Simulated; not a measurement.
# Run report: CdTe, geometry relaxation

CdTe (F-43m, 2 atoms in the cell), computed with DFT, PBE, all-electron LAPW, no spin polarisation.

Figures and captions count atoms from 1; the log counts them from 0 in places.

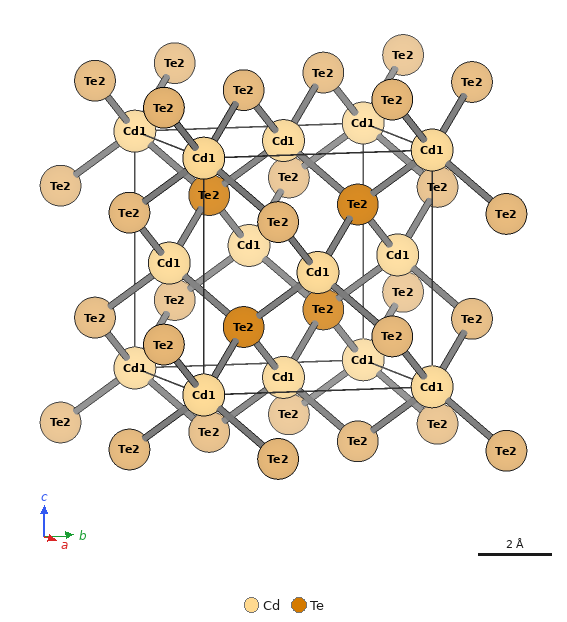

*The input geometry (ball-and-stick view of the cell 4 times as large as that of the calculation, set on its symmetry axes, seen slightly off an axis; neighbours outside the cell are drawn fainter; atoms are numbered from 1 in the order of the input).*

Near neighbours in the crystal (not all of them lie inside the picture): Cd has 4 Te at 2.87 Å; Te has 4 Cd at 2.87 Å.

**The input**
```yaml
crystal:
  lattice:
    - [0.0, 3.308691784, 3.308691784]
    - [3.308691784, 0.0, 3.308691784]
    - [3.308691784, 3.308691784, 0.0]
  atoms:
    - { symbol: Cd, position: [0.0, 0.0, 0.0] }
    - { symbol: Te, position: [0.25, 0.25, 0.25] }
kpoints:
  mp_grid: { grid: [11, 11, 11] }
scf:
  occupations: { method: fermi_dirac, width: 0.05 }
  convergence: { dr2_threshold: 1.0e-08 }
hamiltonian:
  xc: pbe
  pseudopotentials: { kind: all_electron, lapw: { basis_error: 0.0005 } }
output:
  forces: true
  stress: true
  eigenvalues: true
relax:
  f_tol: 0.005
  max_steps: 12
  cell: {}
```

Run as:
```bash
dft run input.yaml --threads 1 --pin off --max-ram 2048MiB --backend cpu --events-out ev --progress --plain --runs-dir out
```

**What the program printed**
```
The last accepted step is kept in [file] (removed where the run ends without a failure and the disk answers)
LAPW: plane waves up to 8.556 Å⁻¹, error target 5.0e-4 eV per atom; small_component_spin mean_spin; Cd in spheres of 1.398 Å, 20 of its electrons in bands, Dirac shells []; Te in spheres of 1.381 Å, 24 of its electrons in bands, Dirac shells [] (how accurate: hamiltonian.pseudopotentials.lapw.basis_error, Limitations)
Engine: dft, x86_64-unknown-linux-gnu
Pseudopotentials: kind: all_electron
Pseudopotential: Cd, LAPW, valence charge 20, lapw/all_electron/scalar/gaussian/Cd, Koelling and Harmon's equation, gaussian nucleus
Pseudopotential: Te, LAPW, valence charge 24, lapw/all_electron/scalar/gaussian/Te, Koelling and Harmon's equation, gaussian nucleus
Functional definition: PBE
  parameter kappa = 0.804
  parameter beta = 0.06672455060314922
  exchange = pbe_x(kappa = kappa, mu = beta*pi^2/3)
  correlation = pbe_c(beta = beta)
Crystal: 2 atoms, lattice volume = 72.443 Å³
Basis set: ecut = 278.9028929302455 eV, 749 PW (Γ), exchange–correlation at level 2
Bands: 27, of which v1, the nominal top of the filled ones, is band 22 counted from 1 (21 counted from 0)
Symmetry: 24 space group operations
Space group: F-43m (ITA 216), of the structure as read, at distance tolerance 4.2e-5 Å
k-points: 56 of 1331 (time reversal used)
Non-local potential: Cd, projectors of the file, none
Non-local potential: Te, projectors of the file, none
Initial density: superposition of atomic densities (chi_scale 0.1, normalization cell, long waves kept (reshape's long-wave potential 0.00 eV rms))
Initial wavefunctions: plane waves of lowest kinetic energy (no species holds an atomic orbital)
Functional: x = pbe(κ = 0.804, μ = 0.2195149727645171), c = pbe(β = 0.06672455060314922)
iter 1 solved again at ethr=1.44e-3 eV; its pass at ethr=1.00e-1 eV (dr2=6.33e-1 eV) is discarded
SCF iter   1: F=—  HF=-337120.971851 eV  |F-HF|=—  |Δ(HF+E_count)|=         —  Δρ=1.99e-2  dr2=6.35e-1  ethr=1.44e-3  ⟨swp⟩=2.0  Hψ=9769  notcnv=0
preconditioner: auto → none  [insulator: Δε(μ)=0.949 eV  Ē_g=11.351 eV  σ=0.050 eV  W_gap=1.00  n_scr=14 (ndim 8)  ℏωp=18.5 eV  f_vac=0.233  D(μ)=0.00/eV (n_scr^D=0)  ε∞_Penn≈3.7]
iter 2 solved again at ethr=5.48e-5 eV; its pass at ethr=1.44e-3 eV (dr2=2.41e-2 eV) is discarded
SCF iter   2: F=—  HF=-337120.761386 eV  |F-HF|=—  |Δ(HF+E_count)|=   2.10e-1  Δρ=6.25e-3  dr2=2.42e-2  ethr=5.48e-5  ⟨swp⟩=2.0  Hψ=7780  notcnv=0
SCF iter   3: F=—  HF=-337120.736187 eV  |F-HF|=—  |Δ(HF+E_count)|=   2.52e-2  Δρ=3.69e-3  dr2=9.74e-3  ethr=5.48e-5  ⟨swp⟩=2.4  Hψ=4608  notcnv=0
SCF iter   4: F=—  HF=-337120.736442 eV  |F-HF|=—  |Δ(HF+E_count)|=         —  Δρ=1.18e-3  dr2=1.05e-3  ethr=2.21e-5  ⟨swp⟩=2.0  Hψ=4296  notcnv=0
the basis was enlarged: its passes take 48.2 KiB over the memory plan, 1 of 1 planned eigensolver slots
SCF iter   5: F=—  HF=-337120.736575 eV  |F-HF|=—  |Δ(HF+E_count)|=   1.33e-4  Δρ=1.89e-4  dr2=1.85e-5  ethr=2.39e-6  ⟨swp⟩=2.0  Hψ=4298  notcnv=0
SCF iter   6: F=—  HF=-337120.736590 eV  |F-HF|=—  |Δ(HF+E_count)|=   1.50e-5  Δρ=3.59e-5  dr2=7.42e-7  ethr=4.21e-8  ⟨swp⟩=3.0  Hψ=4416  notcnv=0
SCF iter   7: F=—  HF=-337120.736592 eV  |F-HF|=—  |Δ(HF+E_count)|=   2.34e-6  Δρ=4.51e-6  dr2=1.49e-8  ethr=1.69e-9  ⟨swp⟩=3.0  Hψ=4587  notcnv=0
SCF iter   8: F=-337120.736592 eV  HF=-337120.736592 eV  |F-HF|=1.11e-9  |Δ(HF+E_count)|=   5.36e-8  Δρ=6.14e-7  dr2=3.07e-10  ethr=3.39e-11  ⟨swp⟩=3.0  Hψ=4618  notcnv=0
SCF 1 converged in 8 iterations: F = -337120.736592 eV  dr2 = 3.07e-10
relax step   1: F+E_penalty+E_count = -337120.73659213 eV  Δ(F+E_penalty+E_count) = +0.000e0 eV  max|allowed force component| = 5.782e-17 eV/Å  Δτ_max = 0.0000 Å  P = +0.025 GPa  Ω = 72.443 Å³  (8 SCF iters, accepted)
Initial density: handed on by an earlier stage of this run
Initial wavefunctions: those handed on with the density
iter 1 solved again at ethr=1.00e-12 eV; its pass at ethr=1.00e-1 eV (dr2=3.05e-10 eV) is discarded
SCF iter   1: F=—  HF=-337120.736592 eV  |F-HF|=—  |Δ(HF+E_count)|=         —  Δρ=6.11e-7  dr2=3.05e-10  ethr=2.74e-12 (applied; sched 1.00e-12)  ⟨swp⟩=7.1  Hψ=7995  notcnv=0
preconditioner: auto → none  [insulator: Δε(μ)=0.587 eV  Ē_g=11.804 eV  σ=0.050 eV  W_gap=0.99  n_scr=14 (ndim 8)  ℏωp=18.5 eV  f_vac=0.248  D(μ)=0.00/eV (n_scr^D=0)  ε∞_Penn≈3.5]
SCF iter   2: F=-337120.736592 eV  HF=-337120.736592 eV  |F-HF|=2.91e-10  |Δ(HF+E_count)|=   3.03e-9  Δρ=3.44e-7  dr2=1.01e-10  ethr=2.68e-12 (applied; sched 1.00e-12)  ⟨swp⟩=3.0  Hψ=4397  notcnv=0
SCF 2 converged in 2 iterations: F = -337120.736592 eV  dr2 = 1.01e-10
relax step   2: F+E_penalty+E_count = -337120.73659213 eV  Δ(F+E_penalty+E_count) = +1.164e-10 eV  max|allowed force component| = 5.320e-17 eV/Å  Δτ_max = 0.0000 Å  P = +0.025 GPa  Ω = 72.443 Å³  stress off target by 2.52e-2 GPa  SCF on the basis re-selected at this cell (its energy is not comparable with the rows above)  (2 SCF iters)
```

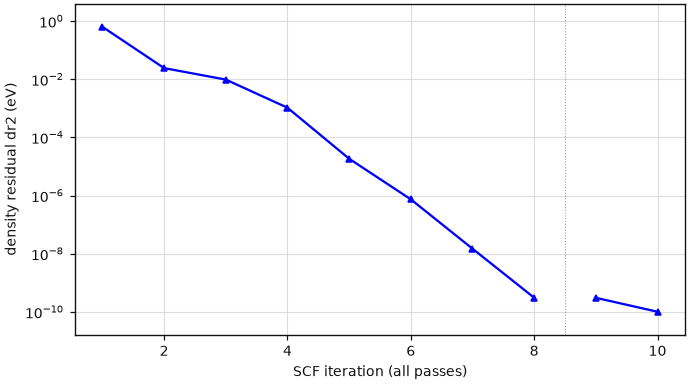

*Convergence of the self-consistent field: density residual dr2 against the SCF iteration. The dotted lines part the SCF passes of the relaxation: geometry steps, rejected trials and re-solves on a re-selected basis.*

The passes take 8 and 2 iterations.

```
basis re-selected at this cell: Δ(F+E_penalty+E_count) = +1.164e-10 eV, ΔP = -0.000 GPa vs the last step (what re-selecting the basis moved, after the strain that the cell walked since its last selection, with what the two solves' SCF thresholds leave and, on support functions, any second-order correction that the steps lacked; it is no measure of the basis error at this ecutwfc). This SCF's stress stands 2.52e-2 GPa from its target on what of the cell is left free (relax.cell.stress_tol is 5.00e-2 GPa) and its largest allowed force component is 5.32e-17 eV/Å (relax.f_tol is 5.00e-3 eV/Å): within both
SCF converged after 2 iterations
Free energy (F): -337120.736592 eV
Harris-Foulkes:  -337120.736592 eV  (|F-HF|=2.91e-10)
Internal energy: -337120.736582 eV  (E = F + TS)
E sigma→0 (E₀):  -337120.736587 eV
Entropy (-TS):   -0.000010 eV (-0.005 meV/atom)
Fermi energy:    8.238453 eV
--- Per-component energies (eV) ---
  E_band       = -1674.251157
  E_kinetic    = 354731.720303
  E_xc         = -9000.761114
  E_electrostatic = -682851.695771  (all electrons and nuclei)
  E_smearing   = -0.000010  (= −TS)
  E_closure    = 0.000000  (closes the sum)
  E_atoms      = -337115.932394  (free atoms, spherical and without spin; not in F)
  Σ components = -337120.736592   (vs F -337120.736592, Δ=0.00e0)
  Basis errors (estimates in eV, not in F): energy 2.2e-4 per atom: plane waves 2.0e-4 (1.2e-4 summed), levels above the bands 1.0e-70, relativity 1.2e-8, radial functions 2.0e-5, core shells 4.1e-7; eigenvalues (radial functions only) 2.2e-7; not estimated: angular momenta, meshes, grids; target (lapw.basis_error) 5.0e-4; muffin-tin radii Cd 1.398 Å, Te 1.381 Å
--- Forces (eV/Å), atoms counted from 1 ---
  atom   1  Cd    -0.00000000     0.00000000    -0.00000000
  atom   2  Te     0.00000000    -0.00000000     0.00000000
  max |Σ_I F_I| component: 4.16e-17 eV/Å
--- Stress (GPa, compression-positive) ---
        0.025188      -0.000000      -0.000000
       -0.000000       0.025188       0.000000
       -0.000000       0.000000       0.025188
  P = ⅓ Tr σ = 0.0252 GPa (0.252 kbar)
--- Band table (eV; the first three rows and the last of 56) ---
  k-point 0: bands = ["-150.6340", "-100.6713", "-100.6713", "-100.6713", "-94.0981", "-55.1586", "-55.1586", "-55.1586", "-28.0030", "-28.0030", "-28.0030", "-27.9970", "-27.9970", "-2.9490", "-0.1974", "-0.1974", "-0.1974", "0.0197", "0.0197", "7.8867", "7.8867", "7.8867", "8.4733", "12.5422", "12.5422", "12.5422", "15.2582"]
  k-point 1: bands = ["-150.6340", "-100.6713", "-100.6713", "-100.6713", "-94.0981", "-55.1586", "-55.1586", "-55.1586", "-28.0030", "-28.0030", "-28.0030", "-27.9970", "-27.9970", "-2.9218", "-0.1924", "-0.1924", "-0.1752", "0.0193", "0.0193", "7.0949", "7.8206", "7.8206", "9.1219", "12.4798", "12.6509", "12.6509", "15.6916"]
  k-point 2: bands = ["-150.6340", "-100.6713", "-100.6713", "-100.6713", "-94.0981", "-55.1586", "-55.1586", "-55.1586", "-28.0030", "-28.0029", "-28.0029", "-27.9970", "-27.9970", "-2.8485", "-0.1794", "-0.1794", "-0.1050", "0.0189", "0.0189", "6.0605", "7.6561", "7.6561", "9.6506", "12.6558", "12.8954", "12.8954", "16.2791"]
  k-point 55: bands = ["-150.6340", "-100.6713", "-100.6713", "-100.6713", "-94.0981", "-55.1587", "-55.1587", "-55.1586", "-28.0030", "-28.0029", "-28.0026", "-27.9970", "-27.9968", "-2.5090", "-0.0986", "-0.0890", "-0.0047", "0.0224", "0.4970", "4.0021", "5.7089", "6.1183", "11.7310", "12.5724", "13.5256", "14.4141", "16.8378"]
--- Relaxed structure (1 steps of the walk, 1 accepted, 1 SCFs on fresh bases) ---
  F+E_penalty+E_count = -337120.73659213 eV   max|allowed force component| = 5.320e-17 eV/Å   (the final SCF, on the basis selected at the relaxed cell)
  cell:  # Å, volume = 72.4434 Å³
    - [0.0, 3.308691784, 3.308691784]
    - [3.308691784, 0.0, 3.308691784]
    - [3.308691784, 3.308691784, 0.0]
  atoms:
    - { symbol: Cd, position: [0.0, 0.0, 0.0] }
    - { symbol: Te, position: [0.24999999999999997, 0.24999999999999997, 0.24999999999999997] }
```

**Trajectory as extended XYZ (Å, eV, eV/Å), 2 frames, from step=1 to step=2**
```
2
Lattice="0.0000 3.3087 3.3087 3.3087 0.0000 3.3087 3.3087 3.3087 0.0000" Properties=species:S:1:pos:R:3:forces:R:3 step=1 energy=-337120.73659 pressure_GPa=0.03
Cd    0.0000    0.0000    0.0000    0.0000   0.0000   0.0000
Te    1.6543    1.6543    1.6543    0.0000   0.0000   0.0000
2
Lattice="0.0000 3.3087 3.3087 3.3087 0.0000 3.3087 3.3087 3.3087 0.0000" Properties=species:S:1:pos:R:3:forces:R:3 step=2 energy=-337120.73659 pressure_GPa=0.03
Cd    0.0000    0.0000    0.0000    0.0000   0.0000   0.0000
Te    1.6543    1.6543    1.6543    0.0000   0.0000   0.0000
```

**Results in brief**

| quantity | value |
| --- | --- |
| outcome | converged |
| space group (tolerance 0.01 Å) | F-43m (216) |
| electrons in bands (core shells apart) | 44 |
| free energy | −337120.7366 eV |
| Fermi energy | 8.238 eV |
| pressure | 0.03 GPa |
| final volume | 72.44 Å³ |
| largest force (length of the vector) at the end | under 0.001 eV/Å |
| final cell | a = 4.679 Å, b = 4.679 Å, c = 4.679 Å, α = 60.00°, β = 60.00°, γ = 60.00° |
| hardware | 1 thread of AMD EPYC (Zen 3), 128 GiB of memory available, shared host |
| wall time | 61 s |
| peak memory | 0.53 GiB |

**Notes**

Settings chosen away from the usual ones: scf.convergence.dr2_threshold = 1e-08.
